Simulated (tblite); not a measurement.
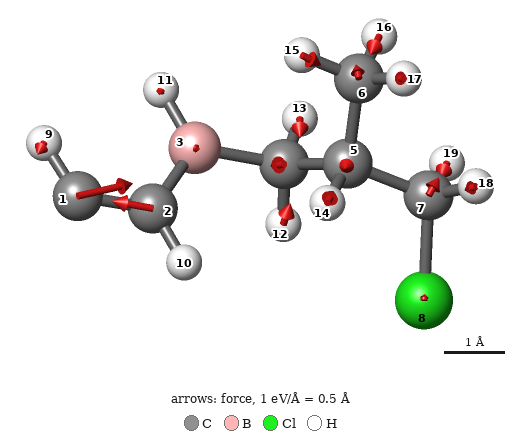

Starting geometry of C₆H₁₁BCl (multiplicity 2) with the computed forces as red arrows. Style: ball-and-stick. Shown at a tilt.

These are results of GFN2-xTB geometry optimisation, gas phase (tblite), not measurements. 

### What follows when this structure is relaxed?

It isn't relaxed: the largest force vector, on a C atom, is 2.17 eV/Å. The final displacements have little in common with the starting forces (cosine between the two patterns 0.10). The largest moves after the best rigid fit, 1.16 Å, are those of H atoms. Largest moves by element: H 1.16 Å, C 0.62 Å, Cl 0.56 Å, B 0.33 Å. Some distances before and after: C–C 1.340 → 1.304 Å, C–H 1.123 → 1.094 Å, B–C 1.601 → 1.574 Å, C–H 1.085 → 1.070 Å. Bond angles that change, for instance: C–C–H 121.7° → 134.8°, B–C–C 114.1° → 118.9°, C–C–B 121.3° → 123.8°. Among other motions, groups turn about B–C by about 50°. Over 135 geometry steps the energy falls by 25.4 kJ/mol. Cost: 1.1 s on 1 thread of Arm Neoverse V1, on a shared host.
